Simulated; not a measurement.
# C on Hf(0001): the work function

The potential energy of an electron, averaged over planes parallel to the surface, for a clean slab of Hf(0001) and one with C on its upper face (PBE). Zero is each slab's Fermi level.

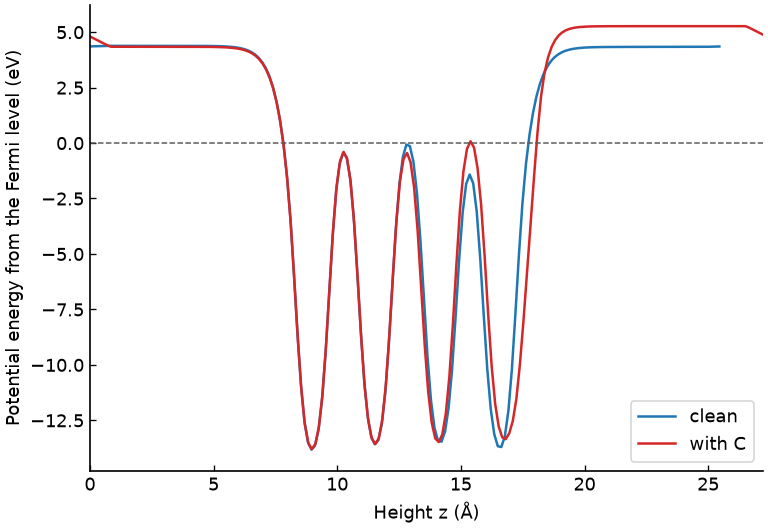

There is one C atom to 17.7 Å² of surface. C raises the work function of the covered face from 4.33 to 5.27 eV; the bare lower face of the same slab stays at 4.34 eV. A rise means that the layer carries a dipole with its negative end outwards, of 0.09 e Å for each adsorbate. The slopes at the cell's edges are the counter-step of the dipole correction.

Unless a measurement is named, the values are calculated.

Wall times of the underlying runs (PBE, cutoff 420 eV), all on 8 threads of Arm Neoverse V2, shared host:

| run | formula | atoms | k-mesh | wall time |
| --- | --- | --- | --- | --- |
| relaxation of atoms | Hf | 4 | 12×12×1 | 16 s |
| relaxation of atoms and DOS | Hf8C | 18 | 6×6×1 | 11 min |
